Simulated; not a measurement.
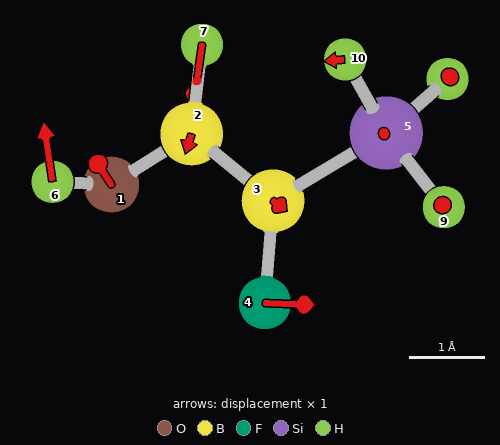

This is a relaxation of B$_{2}$SiH$_{5}$OF (coarse preliminary run). The starting structure is drawn; red arrows show the displacements, at their true length. The two geometries are superimposed by the best rigid fit.

The picture is a ball-and-stick view, seen at a tilt.

The start comes from a force field.

These are results of an electronic-structure code, RKS PBE-D4/def2-SVP, not measurements.

Input
```yaml
crystal:
  periodic: [false, false, false]
  atoms:
    - {symbol: O, position_ang: [-2.287400, 1.271000, 0.361500]}
    - {symbol: B, position_ang: [-0.965600, 1.020800, -0.050000]}
    - {symbol: B, position_ang: [-0.377500, -0.500700, 0.134600]}
    - {symbol: F, position_ang: [-1.087800, -1.533700, 0.721200]}
    - {symbol: Si, position_ang: [1.479800, -0.896300, -0.408700]}
    - {symbol: H, position_ang: [-2.266000, 1.633000, 1.289400]}
    - {symbol: H, position_ang: [-0.267300, 1.875700, -0.522400]}
    - {symbol: H, position_ang: [1.664200, -0.611500, -1.837200]}
    - {symbol: H, position_ang: [1.786400, -2.283300, -0.069800]}
    - {symbol: H, position_ang: [2.404300, -0.026300, 0.384400]}
basis:
  gaussian: {orbitals: def2-SVP}
hamiltonian: {xc: pbe, dispersion: d4}
relax: {f_tol: 0.03, max_steps: 200}
```

Command:
```bash
dft run in.yaml --threads 4 --pin off --events-out ev --progress --plain --max-ram 10444MiB
```

Describe the change and its energy.

Answer. After 18 accepted moves (19 points after the start) the energy has fallen by 28.5 kcal/mol. The largest force component goes from 2.7 to 0.019 eV/Å. The line search rejected the trial step at point 5 of the run, counted from 0. The atom that moves furthest after the best rigid fit is H7 (1.31 Å). Largest moves by element: H 1.31 Å, O 1.25 Å, F 1.03 Å, B 0.34 Å, Si 0.18 Å. Near-neighbour distances that change, for instance: B3–Si5 1.975 → 2.061 Å, B2–B3 1.642 → 1.713 Å, Si5–H9 1.460 → 1.508 Å, Si5–H8 1.468 → 1.513 Å. Bond angles that change, for instance: H8–Si5–H9 112.6° → 107.7°, B3–Si5–H9 108.9° → 113.4°, B2–O1–H6 108.5° → 112.5°. Among other motions, groups turn about B2–B3 by about 90°, O1–B2 by about 85°, B3–Si5 by about 25°. The run took 18 s on 4 threads of Arm Neoverse V2, with other jobs on the host.
